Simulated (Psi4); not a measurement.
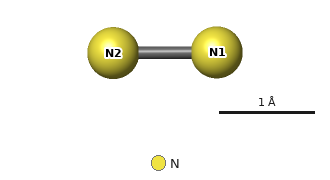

*The input geometry (ball-and-stick view, seen at a tilt; atoms are numbered from 1 in the order of the input).*

Bond lengths as drawn: N–N 1.09 Å.

**N2: field calculation**

The run: field calculation of N2. Method and program: SCS-DLPNO-MP2/6-31G**, RHF, in an applied electric field (Psi4 1.11).

The geometry comes from this level: PBE0-D4/def2-TZVP.

## The input (n2.inp)
```
memory 1.6 GB

molecule system {
  0 1
  N      0.465500    -0.150300     0.239800
  N     -0.465500     0.150300    -0.239800
  symmetry c1
  no_reorient
  no_com
}

set basis 6-31G**
set scf_type df
set freeze_core true
set pno_convergence tight
set perturb_h true
set perturb_with dipole
set perturb_dipole [0.0, 0.001, 0.0]

e_tot = energy('scs-dlpno-mp2')
```

Launch command:
```bash
psi4 -i n2.inp -o n2.out -n 1
```

## Output
```
Psi4 1.11 release

   => Loading Basis Set <=

    Name: 6-31G**
    Role: ORBITAL
    Keyword: BASIS

         ---------------------------------------------------------
                                   SCF
                              RHF Reference
                        1 Threads,   1525 MiB Core
         ---------------------------------------------------------

  ==> Geometry <==

    Molecular point group: c1
    Full point group: D_inf_h

    Geometry (in Angstrom), charge = 0, multiplicity = 1:

       Center              X                  Y                   Z               Mass
    ------------   -----------------  -----------------  -----------------  -----------------
         N            0.465500000000    -0.150300000000     0.239800000000    14.003074004430
         N           -0.465500000000     0.150300000000    -0.239800000000    14.003074004430

  Running in c1 symmetry.

  Rotational constants: A = ************  B =      2.02816  C =      2.02816 [cm^-1]
  Rotational constants: A = ************  B =  60802.68807  C =  60802.68807 [MHz]
  Nuclear repulsion =   23.798341769446314

  Charge       = 0
  Multiplicity = 1
  Electrons    = 14
  Nalpha       = 7
  Nbeta        = 7

  ==> Algorithm <==

  SCF Algorithm Type is DF.
  DIIS enabled.
  MOM disabled.
  Fractional occupation disabled.
  Guess Type is SAD.
  Energy threshold   = 1.00e-08
  Density threshold  = 1.00e-08
  Integral threshold = 1.00e-12

  ==> Primary Basis <==

  Basis Set: 6-31G**
    Blend: 6-31G**
    Number of shells: 12
    Number of basis functions: 30
    Number of Cartesian functions: 30
    Spherical Harmonics?: false
    Max angular momentum: 2

   => Loading Basis Set <=

    Name: (6-31G** AUX)
    Role: JKFIT
    Keyword: DF_BASIS_SCF

  ==> Integral Setup <==

  DFHelper Memory: AOs need 0.001 GiB; user supplied 1.118 GiB.
  SCF_SUBTYPE=INCORE selected. In-core MEM_DF algorithm will be used.
  Using in-core AOs.

  ==> MemDFJK: Density-Fitted J/K Matrices <==

    J tasked:                   Yes
    K tasked:                   Yes
    wK tasked:                   No
    Memory [MiB]:              1144
    Algorithm:                 Core
    Schwarz Cutoff:           1E-12
    Mask sparsity (%):       0.0000
    Fitting Condition:        1E-10

   => Auxiliary Basis Set <=

  Basis Set: (6-31G** AUX)
    Blend: CC-PVDZ-JKFIT
    Number of shells: 48
    Number of basis functions: 162
    Number of Cartesian functions: 162
    Spherical Harmonics?: false
    Max angular momentum: 3

  Perturbing V by 0.001000 mu(y).
  Minimum eigenvalue in the overlap matrix is 4.1890546040E-03.
  Reciprocal condition number of the overlap matrix is 7.8007803665E-04.
    Using symmetric orthogonalization.

  ==> Pre-Iterations <==

  SCF Guess: Superposition of Atomic Densities via on-the-fly atomic UHF (no occupation information).

   -------------------------
    Irrep   Nso     Nmo
   -------------------------
     A         30      30
   -------------------------
    Total      30      30
   -------------------------

  ==> Iterations <==

                           Total Energy        Delta E     RMS |[F,P]|

   @DF-RHF iter SAD:  -108.08657849740256   -1.08087e+02   0.00000e+00
   @DF-RHF iter   1:  -108.93797683427722   -8.51398e-01   3.31643e-03 ADIIS/DIIS
   @DF-RHF iter   2:  -108.94298808861321   -5.01125e-03   5.92607e-04 ADIIS/DIIS
   @DF-RHF iter   3:  -108.94319650758607   -2.08419e-04   1.51948e-04 ADIIS/DIIS
   @DF-RHF iter   4:  -108.94321111808455   -1.46105e-05   4.69864e-05 DIIS
   @DF-RHF iter   5:  -108.94321187472599   -7.56641e-07   2.49174e-05 DIIS
   @DF-RHF iter   6:  -108.94321209736133   -2.22635e-07   3.29591e-06 DIIS
   @DF-RHF iter   7:  -108.94321210238769   -5.02637e-09   1.83730e-07 DIIS
   @DF-RHF iter   8:  -108.94321210240525   -1.75646e-11   1.26843e-08 DIIS
   @DF-RHF iter   9:  -108.94321210240541   -1.56319e-13   2.30571e-09 DIIS
  Energy and wave function converged.

  ==> Post-Iterations <==

    Orbital Energies [Eh]
    ---------------------

    Doubly Occupied:

       1A    -15.694252     2A    -15.690672     3A     -1.479984
       4A     -0.773670     5A     -0.630737     6A     -0.615204
       7A     -0.615198

    Virtual:

       8A      0.174683     9A      0.174683    10A      0.587896
      11A      0.772239    12A      0.834298    13A      0.834426
      14A      0.838375    15A      1.016734    16A      1.016739
      17A      1.080060    18A      1.501098    19A      1.716797
      20A      1.716797    21A      1.862715    22A      1.862715
      23A      2.265086    24A      2.265086    25A      2.740359
      26A      2.953086    27A      2.953086    28A      3.250430
      29A      3.681622    30A      3.997685

    Final Occupation by Irrep:
              A
    DOCC [     7 ]
    NA   [     7 ]
    NB   [     7 ]

  @DF-RHF Final Energy:  -108.94321210240541

   => Energetics <=

    Nuclear Repulsion Energy =             23.7983417694463135
    One-Electron Energy =                -194.4836731785119923
    Two-Electron Energy =                  61.7421193066602569
    Total Energy =                       -108.9432121024054112

Computation Completed

Properties will be evaluated at   0.000000,   0.000000,   0.000000 [a0]

Properties computed using the SCF density matrix

 Multipole Moments:

 ------------------------------------------------------------------------------------
     Multipole            Electronic (a.u.)      Nuclear  (a.u.)        Total (a.u.)
 ------------------------------------------------------------------------------------

 L = 1.  Multiply by 2.5417464519 to convert [e a0] to [Debye]
 Dipole X            :          0.0018281            0.0000000            0.0018281
 Dipole Y            :         -0.0064607            0.0000000           -0.0064607
 Dipole Z            :          0.0009417            0.0000000            0.0009417
 Magnitude           :                                                    0.0067801

 ------------------------------------------------------------------------------------

	total time  =          0 seconds =       0.00 minutes

  //>>>>>>>>>>>>>>>>>>>>>>>>>>>>>>>>>>>//
  //             DLPNO-MP2             //
  //<<<<<<<<<<<<<<<<<<<<<<<<<<<<<<<<<<<//

   => Loading Basis Set <=

    Name: (6-31G** AUX)
    Role: RIFIT
    Keyword: DF_BASIS_MP2

   --------------------------------------------
                     DLPNO-MP2
   --------------------------------------------

  DLPNO convergence set to TIGHT.

  Detailed DLPNO thresholds and cutoffs:
    T_CUT_DO     = 5.000e-03
    T_CUT_PNO    = 1.000e-09
    T_CUT_DO_IJ  = 1.000e-05
    T_CUT_PRE    = 1.000e-06
    T_CUT_DO_PRE = 3.000e-02
    T_CUT_MKN    = 1.000e-03
    T_CUT_CLMO   = 1.000e-04
    T_CUT_CPAO   = 1.000e-04
    S_CUT        = 1.000e-08
    F_CUT        = 1.000e-05

  ==> Boys Localizer <==

    Convergence =   1.000E-12
    Maxiter     =        1000

    Iteration                   Metric       Residual
    @Boys    0   4.8917229871372548E-04              -
    @Boys    1   4.7536394693101363E+00   9.716720E+03
    @Boys    2   6.4592366900278106E+00   3.587982E-01
    @Boys    3   6.5721034179890001E+00   1.747369E-02
    @Boys    4   6.5723338690959094E+00   3.506505E-05
    @Boys    5   6.5723412674589552E+00   1.125683E-06
    @Boys    6   6.5723416251160707E+00   5.441852E-08
    @Boys    7   6.5723416435772464E+00   2.808919E-09
    @Boys    8   6.5723416437188318E+00   2.154261E-11
    @Boys    9   6.5723416437196560E+00   1.254088E-13

    Boys Localizer converged.

  ==> Forming Local MO Domains <==

    Auxiliary BFs per Local MO:
      Average =  112 AUX BFs (2 atoms)
      Min     =  112 AUX BFs (2 atoms)
      Max     =  112 AUX BFs (2 atoms)

    Projected AOs per Local MO:
      Average =   30 PAOs (2 atoms)
      Min     =   30 PAOs (2 atoms)
      Max     =   30 PAOs (2 atoms)

    Local MOs per Local MO:
      Average =    5 LMOs
      Min     =    5 LMOs
      Max     =    5 LMOs

    Screened 0 of 25 LMO pairs (0.00 %)
             0 pairs met overlap criteria
             5 pairs met energy criteria

    Screened LMO pair energy =  0.000000000000

  ==> Merging LMO Domains into LMO Pair Domains <==

    Auxiliary BFs per Local MO pair:
      Average =  112 AUX BFs (2 atoms)
      Min     =  112 AUX BFs (2 atoms)
      Max     =  112 AUX BFs (2 atoms)

    Local MOs per Local MO pair:
      Average =    5 LMOs
      Min     =    5 LMOs
      Max     =    5 LMOs

    Projected AOs per Local MO pair:
      Average =   30 PAOs (2 atoms)
      Min     =   30 PAOs (2 atoms)
      Max     =   30 PAOs (2 atoms)

    Coefficient sparsity in AO -> LMO transform:   0.00 %
    Coefficient sparsity in AO -> PAO transform:   0.00 %
    Coefficient sparsity in combined transforms:   0.00 %

    Storing transformed LMO/PAO integrals in sparse format.
    Required memory: 0.000 GiB (0.00 % reduction from dense format)

  ==> Transforming 3-Index Integrals to LMO/PAO basis <==

  ==> Forming Pair Natural Orbitals <==

    Natural Orbitals per Local MO pair:
      Avg:  23 NOs
      Min:  23 NOs
      Max:  23 NOs

    PNO truncation energy = -0.000000000000

  ==> Local MP2 <==

    E_CONVERGENCE = 1.00e-06
    R_CONVERGENCE = 1.00e-06

                     Corr. Energy    Delta E     Max R
  @LMP2 iter   0:  -0.300778913932 -3.008e-01  1.635e-03
  @LMP2 iter   1:  -0.307226118630 -6.447e-03  5.431e-04
  @LMP2 iter   2:  -0.307591796077 -3.657e-04  1.589e-04
  @LMP2 iter   3:  -0.307634628500 -4.283e-05  3.931e-05
  @LMP2 iter   4:  -0.307636477142 -1.849e-06  5.065e-06
  @LMP2 iter   5:  -0.307636518944 -4.180e-08  9.353e-07

  Total DLPNO-MP2 Correlation Energy:  -0.307636518944
    MP2 Correlation Energy:            -0.307636518944
    LMO Truncation Correction:          0.000000000000
    PNO Truncation Correction:         -0.000000000000

	total time  =          0 seconds =       0.00 minutes

    Psi4 run time: 0:00:00.43
```

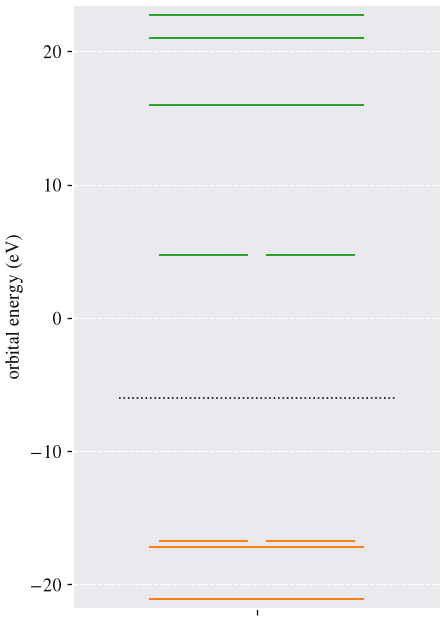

*Orbital energies near the frontier (SCF reference); the dotted line parts filled from empty levels, and levels within 0.02 eV of each other stand side by side.*

Highest filled −16.74 eV, lowest empty 4.75 eV, 21.49 eV apart.

## Summary

| quantity | value |
| --- | --- |
| outcome | converged |
| total energy | −109.241264 hartree |
| SCF energy | −108.943212 hartree |
| MP2 energy | −109.250849 hartree |
| correlation energy | −0.298052 hartree |
| basis functions | 30 |
| HOMO of the SCF reference | −16.74 eV |
| LUMO of the SCF reference | 4.75 eV |
| hardware | 1 thread of INTEL XEON PLATINUM @ 2.30GHz (Emerald Rapids), 24 GiB of memory available, shared host |
| wall time | 1.2 s |
| peak memory | 0.19 GiB |
